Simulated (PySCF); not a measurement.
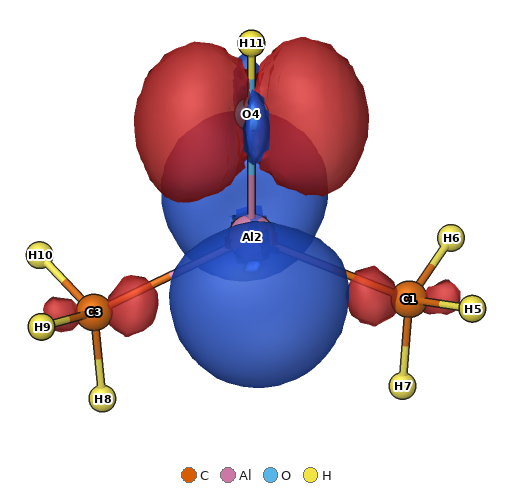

C₂H₇AlO, SMILES `C[Al](C)O`. Unrelaxed difference density of S₃ less the ground state (TDA singlet states), ±0.03 e/Å³; blue: gain, red: loss.

Level of theory: PBE0/def2-SVP (PySCF), at a geometry from GFN2-xTB. No frequency check shows the geometry to be a minimum. Without diffuse functions Rydberg states are missing, so the states' numbers hold for this basis only.

How does the charge move on excitation?

0.82 e is displaced in all, of which about 0.6 e passes between atoms: O4 (0.58 e) loses electrons and Al2 (0.54 e) gains them. The state: 7.67 eV (162 nm), f = 0.000 (dark); the leading pair carries 100 %; hole on O4 (67 %), Al2 (13 %) and C1 and C3 (5 % each), electron on Al2 (68 %), O4 (9 %) and C1 and C3 (6 % each); their centroids lie 1.2 Å apart.

The PySCF run took 98 s on 1 thread of AMD EPYC 7R43 64-Core Processor (Zen 3), on a shared host, peak memory 0.54 GiB.
